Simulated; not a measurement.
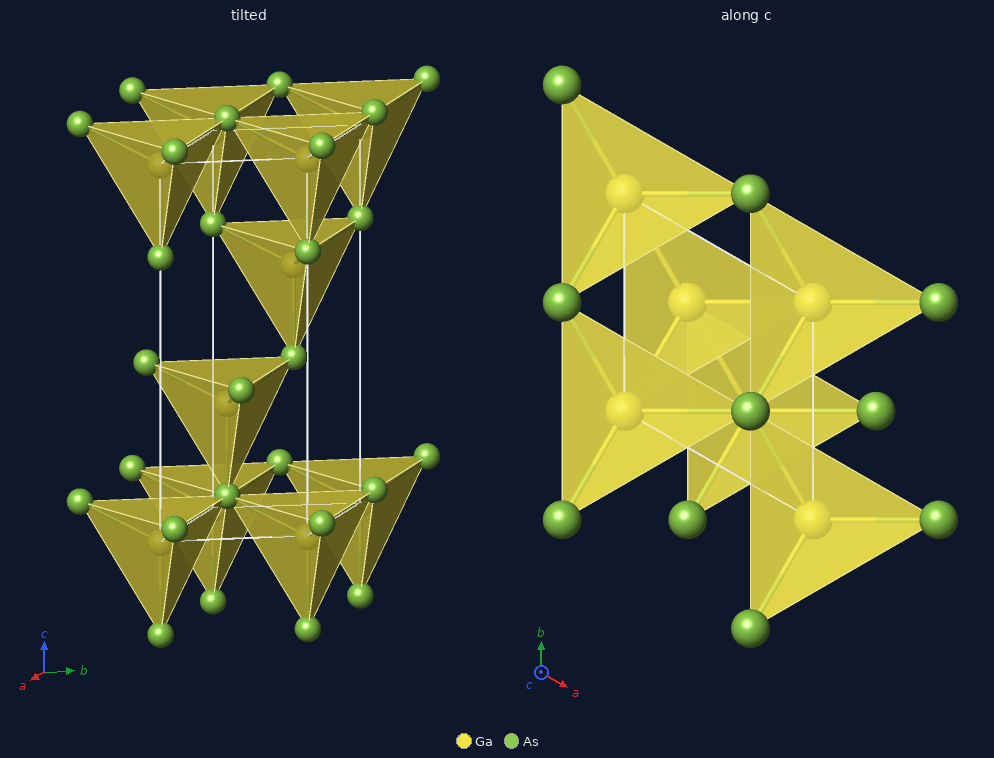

An orthographic polyhedral view of the structure, slightly off an axis and along the c axis. One conventional unit cell is outlined, and atoms on its boundary appear in each equivalent place. A few atoms beyond the faces are included.

GaAs, space group R3m (No. 160), a = 3.84 Å, b = 3.84 Å, c = 10.00 Å, α = 90.00°, β = 90.00°, γ = 120.00°.

All computed values are from DFT, PBE, plane waves, PAW. Settings: a basis cut at 420 eV, k-points about 0.25 Å⁻¹ apart, Fermi-Dirac smearing of 0.02 eV, no spin polarisation.

> What is the band gap, if any?

A semiconductor at this level, with a gap of 0.60 eV, direct.

> Which way would the volume go on relaxing?

The computed pressure is 8.5 GPa (compressed: it would expand).

The cell started as a structure type filled with these elements by a generator (whether the compound takes this form wasn't checked). The cell was then strained or its atoms displaced on purpose. It was run through an electronic-structure code as a DFT input.

At this level of theory the cell isn't at rest (compressed, at 8 GPa), so its distances can differ from those at equilibrium, the more so the softer the solid.

The PBE single point behind this (2 atoms in its input) took 1.4 s of wall time on 4 threads (processor not recorded). The program was a development build.
